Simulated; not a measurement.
# Relaxation around C on the Se site in CdSe

C on the Se site in CdSe, a crystal with space group P6₃mc: charge state −2, in a supercell of 72 atoms. The atoms were relaxed with PBE.

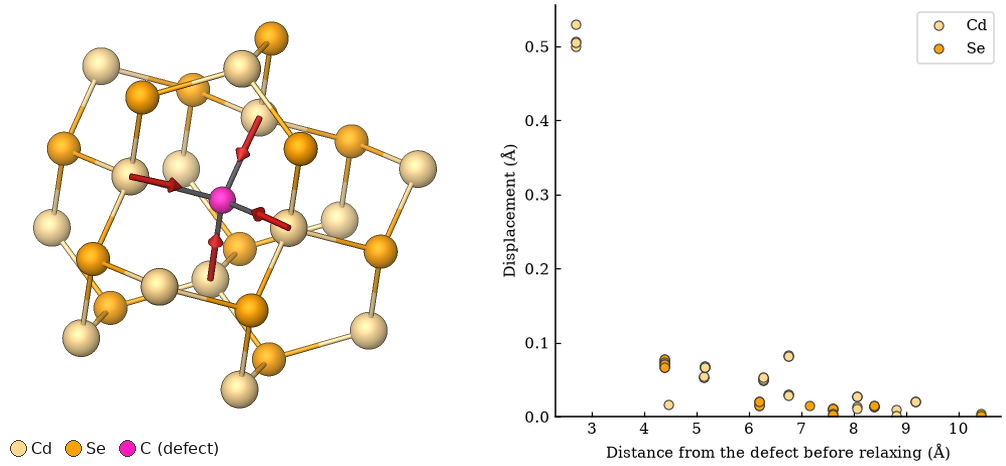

Left: the surroundings of the defect before relaxing, with arrows 3 times as long as the displacements. Right: how far each other atom moves.

The nearest neighbours of the C atom are four Cd. Their distance from it shrinks from 2.68 to 2.17 Å on average. The largest displacement of another atom is 0.53 Å; beyond 6.6 Å, half the shortest distance between a defect and its periodic image, no atom moves by more than 0.09 Å.

Measured cost: 11 min on 4 threads of Arm Neoverse V2, shared host (relaxation of atoms, PBE, Cd36CSe35, 72 atoms, charge -2, k-mesh 1×1×1, cutoff 420 eV).
